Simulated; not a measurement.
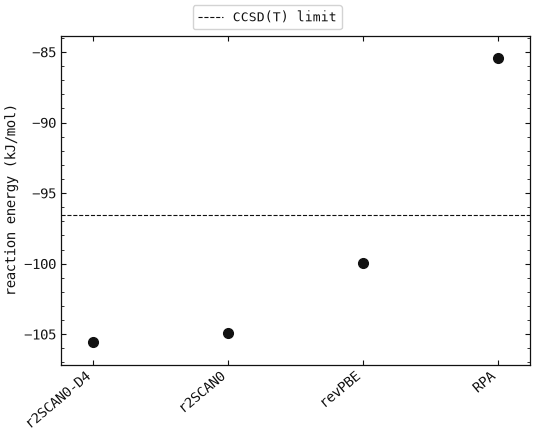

Electronic reaction energy of C₃H₈Te (CC[Te]C) + SiH₄ ([SiH4]) → C₂H₈SiTe (CC[Te][SiH3]) + CH₄ (C) (SMILES in brackets) at several levels (functionals in def2-TZVPP unless a basis is named), isolated molecules at PBE0-D4 triple-zeta geometries, minima by their frequencies, no zero-point or thermal terms. The line is frozen-core CCSD(T) at the basis limit (MP2 extrapolated from triple and quadruple zeta, plus CCSD(T) less MP2 in a smaller set). RPA holds a correlation term that converges slowly with the basis, so part of the distance to the limit is basis error. No dispersion term is added to r2SCAN0 and revPBE. Core potentials past Kr.

Q: What do zero-point energy and temperature add?

A: Zero-point change 5.8 kJ/mol; at 298.15 K and 1 bar the CCSD(T) limit plus thermal terms gives an enthalpy of reaction of −89.4 and a free energy of −90.2 kJ/mol (harmonic PBE0-D4 modes, ideal gas).

Q: Give the values.

A:
```csv
level,kJ/mol,less CCSD(T) limit
r2SCAN0-D4,−105.6,−9.0
r2SCAN0,−104.9,−8.4
revPBE,−100.0,−3.4
RPA,−85.4,11.1
CCSD(T) limit,−96.6,0.0
```

Caveats: outer-core shells are correlated without core-valence functions, which makes the correlated values less sure; spin-orbit coupling is left out, and with Te it can shift these values; one conformer of each flexible molecule.
